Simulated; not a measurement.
## Geometry relaxation of CH7BFN (part 2 of 2)

CH7BFN; RKS B3LYP-D4/6-31G*. The input holds or restrains some coordinates. It belongs to a series of runs on one base structure; here: pulled along the bonds that form and break, towards end A.

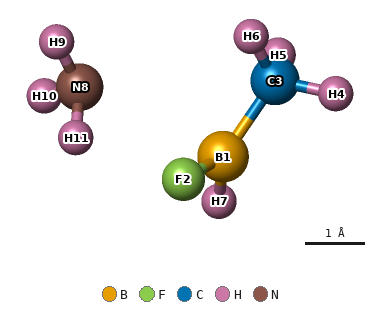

Figure 1. The geometry at step 9 of the log (ball-and-stick view, seen at a tilt; atoms are numbered from 1 in the order of the input).

Trajectory as extended XYZ, continued:
```
11
Properties=species:S:1:pos:R:3:forces:R:3 step=5 energy=-6034.86606
B     0.0250   -0.3653    0.0249    0.6974   2.3576  -1.0985
F     0.0444   -0.6256    1.3275   -0.1643  -0.7860   0.3927
C     1.3774   -0.0887   -0.7758   -0.3173  -0.4033   0.0651
H     1.7885   -1.0739   -1.0181    0.4603  -0.1268  -0.2795
H     1.2197    0.4619   -1.7230   -0.1407  -0.3353   0.3181
H     2.1245    0.4845   -0.2058   -0.2200  -0.3677   0.0736
H    -1.0296   -0.1247   -0.5303   -0.0143  -0.7109   0.3660
N     0.1424    2.1900    0.7983    0.0643  -4.2901   3.6360
H     0.7608    2.3635    1.5821    0.8937   2.4194  -1.3677
H    -0.3029    2.6529    0.0442   -0.2674   1.0787   0.2929
H    -0.3285    1.4637    1.4130   -0.9918   1.1644  -2.3987
11
Properties=species:S:1:pos:R:3:forces:R:3 step=6 energy=-6035.68873
B     0.0449   -0.3275   -0.0106    0.0888   0.5272  -1.2098
F     0.0251   -0.6417    1.2680    0.0379  -0.5035   1.0764
C     1.3948   -0.1477   -0.7950   -0.0939   0.0928   0.0237
H     1.8504   -1.1111   -1.0654   -0.0001  -0.0052  -0.0213
H     1.2172    0.4173   -1.7184    0.0657  -0.1137  -0.0208
H     2.1160    0.4213   -0.1964    0.0203  -0.1662   0.0006
H    -1.0430   -0.2452   -0.5353    0.1295  -0.0270   0.0530
N     0.1164    2.2479    0.9413   -1.8592  -2.5072  -0.2475
H     0.8542    2.5313    1.5409    0.4530   0.9261  -0.0882
H    -0.3226    2.7346    0.1600    0.6314   0.2362   0.9044
H    -0.4317    1.4591    1.3480    0.5266   1.5404  -0.4706
11
Properties=species:S:1:pos:R:3:forces:R:3 step=7 energy=-6035.89567
B     0.0739   -0.3232   -0.0304   -0.0917   0.5597  -0.4021
F     0.0343   -0.6070    1.2738    0.0883  -0.3580   0.3730
C     1.4274   -0.1905   -0.8057   -0.0036   0.0194   0.0474
H     1.8041   -1.1697   -1.1398    0.0049   0.0482  -0.0086
H     1.2891    0.4399   -1.6921    0.0412  -0.1018  -0.0228
H     2.1923    0.2794   -0.1769    0.0425  -0.1385  -0.0122
H    -1.0087   -0.2221   -0.5525    0.0850  -0.0995  -0.0173
N     0.0576    2.2422    0.9372   -0.3745  -1.7229  -0.1053
H     0.8531    2.6044    1.4330   -0.1463   0.3224  -0.0249
H    -0.4572    2.8124    0.2858    0.0341   0.2206   0.3928
H    -0.4442    1.4725    1.4048    0.3201   1.2503  -0.2200
11
Properties=species:S:1:pos:R:3:forces:R:3 step=8 energy=-6036.05886
B     0.0797   -0.3316   -0.0690   -0.0069   0.5371   0.2161
F     0.0265   -0.5479    1.2614    0.0706  -0.3377  -0.1009
C     1.4462   -0.2291   -0.8209    0.1057  -0.0483   0.0285
H     1.7975   -1.2154   -1.1664   -0.0419   0.0643  -0.0042
H     1.3345    0.4110   -1.7048    0.0596  -0.0773   0.0138
H     2.2266    0.2000   -0.1778   -0.0636  -0.1054  -0.0675
H    -0.9940   -0.2656   -0.6028    0.0137  -0.1038  -0.0671
N     0.0767    2.2150    0.8961   -0.6735  -0.3756  -0.5156
H     0.8115    2.6947    1.4145   -0.3583  -0.1278   0.0299
H    -0.5573    2.8929    0.4320    0.4751  -0.6380   0.7775
H    -0.4263    1.5145    1.4747    0.4196   1.2126  -0.3104
11
Properties=species:S:1:pos:R:3:forces:R:3 step=9 energy=-6036.13017
B     0.0901   -0.3154   -0.0967   -0.0526   0.3846  -0.1028
F     0.0299   -0.4943    1.2311    0.0513  -0.3662   0.1979
C     1.4666   -0.2642   -0.8372    0.0427   0.0452   0.0200
H     1.7901   -1.2666   -1.1578   -0.0449   0.0099   0.0015
H     1.3896    0.3558   -1.7387    0.0460  -0.0499   0.0237
H     2.2509    0.1488   -0.1921    0.0097  -0.0539  -0.0414
H    -0.9769   -0.2882   -0.6494    0.0384  -0.0385  -0.0366
N     0.0548    2.2355    0.8722   -1.3242  -0.3346   0.0126
H     0.7889    2.7128    1.3836    0.0810   0.1045   0.0964
H    -0.6560    2.9438    0.5919    0.6806  -0.6027   0.3636
H    -0.4065    1.5704    1.5301    0.4720   0.9016  -0.5350
11
Properties=species:S:1:pos:R:3:forces:R:3 step=10 energy=-6036.17105
B     0.0832   -0.3138   -0.0996   -0.0659   0.3535  -0.5021
F    -0.0052   -0.5184    1.2164    0.0267  -0.2793   0.4769
C     1.4773   -0.2696   -0.8093    0.0229   0.0088  -0.0171
H     1.7535   -1.2657   -1.1910   -0.0357   0.0214   0.0391
H     1.4501    0.4013   -1.6749   -0.0025  -0.0067   0.0044
H     2.2731    0.0615   -0.1349    0.0668  -0.0380   0.0159
H    -0.9635   -0.2802   -0.6870    0.0188  -0.0479  -0.0072
N    -0.0089    2.2634    0.8252   -0.3644  -0.6525   0.4266
H     0.8105    2.7435    1.1913    0.0077   0.0443  -0.0176
H    -0.7634    2.9508    0.7605    0.1538  -0.1255   0.0297
H    -0.2850    1.5654    1.5404    0.1720   0.7221  -0.4485
11
Properties=species:S:1:pos:R:3:forces:R:3 step=11 energy=-6036.17754
B     0.0734   -0.2989   -0.1250    0.2811   0.2533  -0.1568
F    -0.0102   -0.4916    1.1956   -0.0973  -0.2722   0.4321
C     1.4901   -0.2701   -0.8008   -0.0844  -0.0295   0.0480
H     1.7070   -1.2694   -1.2089   -0.0004   0.0115  -0.0708
H     1.5015    0.4297   -1.6397    0.0540   0.0253  -0.1126
H     2.3096   -0.0191   -0.1141   -0.1333   0.0016  -0.0002
H    -0.9665   -0.3145   -0.7172   -0.0076   0.0235  -0.0824
N    -0.0437    2.2687    0.8326   -0.1239  -0.6820   0.4435
H     0.7987    2.7789    1.0923   -0.0101   0.0062  -0.0107
H    -0.8116    2.9376    0.8310    0.0047  -0.0090   0.0049
H    -0.2267    1.5872    1.5914    0.1173   0.6714  -0.4949
11
Properties=species:S:1:pos:R:3:forces:R:3 step=12 energy=-6036.18300
B     0.0698   -0.3078   -0.1170    0.0943   0.2903  -0.3605
F    -0.0401   -0.4944    1.2013   -0.0457  -0.2865   0.4250
C     1.4837   -0.2768   -0.7905    0.0060  -0.0030  -0.0063
H     1.7033   -1.2554   -1.2471   -0.0194   0.0281   0.0226
H     1.5081    0.4566   -1.6039    0.0044   0.0061  -0.0128
H     2.2898   -0.0495   -0.0841    0.0051  -0.0219  -0.0039
H    -0.9564   -0.3093   -0.7351   -0.0386  -0.0038  -0.0109
N    -0.0325    2.2661    0.8261   -0.0142  -0.7194   0.4446
H     0.7859    2.8290    1.0488    0.0162   0.0170  -0.0068
H    -0.8356    2.8889    0.8366   -0.0715   0.0428   0.0049
H    -0.1545    1.5911    1.6020    0.0635   0.6504  -0.4960
```

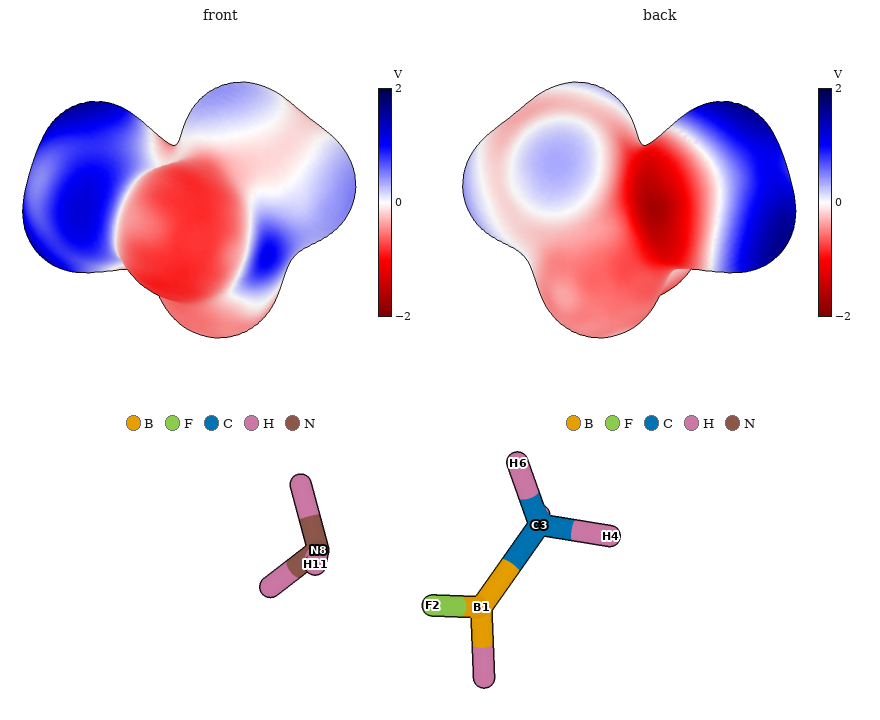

Figure 2. The molecular electrostatic potential painted on the density surface at 0.002 e/bohr³, seen at a tilt and from behind; the colour scale runs from red (negative) to blue (positive). The bare structure is drawn below in the same view.

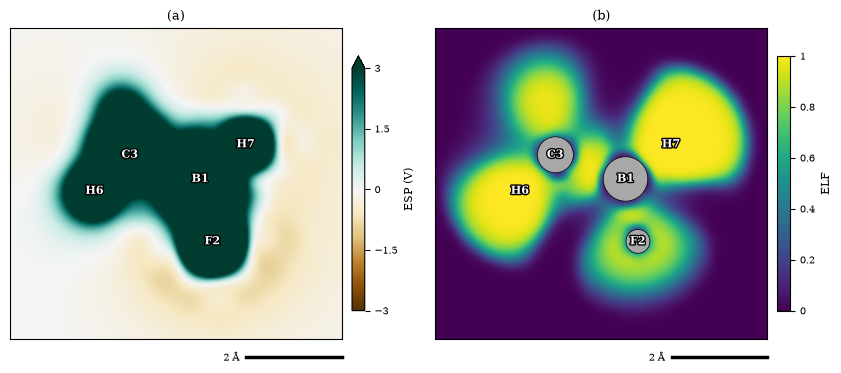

Figure 3. (a) electrostatic potential; (b) electron localisation function on the plane of atoms F2, B1 and H7. Grey discs, where drawn, cover atomic cores. Atoms in the plane: B, F, C and H. B–F (1.34 Å): the ELF peaks at about 0.90 between the atoms (a shared but strongly polarised pair). C–H (1.10 Å): the ELF climbs to about 1 towards the hydrogen, as it does in any bond to H (a covalent bond by its length).

The run was set up as follows.

Input:
```yaml
crystal:
  periodic: [false, false, false]
  atoms:
    - { symbol: B, position_ang: [0.0, 0.0, 0.0] }
    - { symbol: F, position_ang: [0.0, 0.0, 1.67] }
    - { symbol: C, position_ang: [1.3856, 0.0, -0.8] }
    - { symbol: H, position_ang: [1.7152, -1.0462, -0.9702] }
    - { symbol: H, position_ang: [1.2491, 0.508, -1.7774] }
    - { symbol: H, position_ang: [2.1552, 0.5381, -0.2082] }
    - { symbol: H, position_ang: [-1.0305, 0.0, -0.595] }
    - { symbol: "N", position_ang: [0.0829, 1.7537, 0.5833] }
    - { symbol: H, position_ang: [0.4765, 1.9752, 1.5423] }
    - { symbol: H, position_ang: [-0.2631, 2.537, -0.0414] }
    - { symbol: H, position_ang: [0.0507, 1.0726, 1.5337] }
basis:
  gaussian: { orbitals: "6-31G*" }
hamiltonian:
  xc: b3lyp
  dispersion: d4
relax:
  f_tol: 0.15
  max_steps: 25
  restrain:
    - { distance: [0, 7], at: 2.75, k: 30.0 }
    - { distance: [10, 1], at: 2.12, k: 30.0 }
    - { distance: [0, 1], at: 1.32, k: 30.0 }
    - { distance: [10, 7], at: 1.06, k: 30.0 }
output:
  orbitals: {}
```

Command:
```bash
dft run input.yaml --threads 1 --pin off --max-ram 2048MiB --backend cpu --events-out ev --progress --plain --runs-dir out
```

Results in brief:

- outcome: converged under the restraints of the input
- total energy: −6036.1832 eV
- mean-field energy: −6035.9730 eV
- largest force (length of the vector) at the end, held atoms and coordinates included: 0.846 eV/Å
- hardware: 1 thread of Arm Neoverse V2, 24 GiB of memory available, shared host
- wall time: 34 s
- peak memory: 0.17 GiB
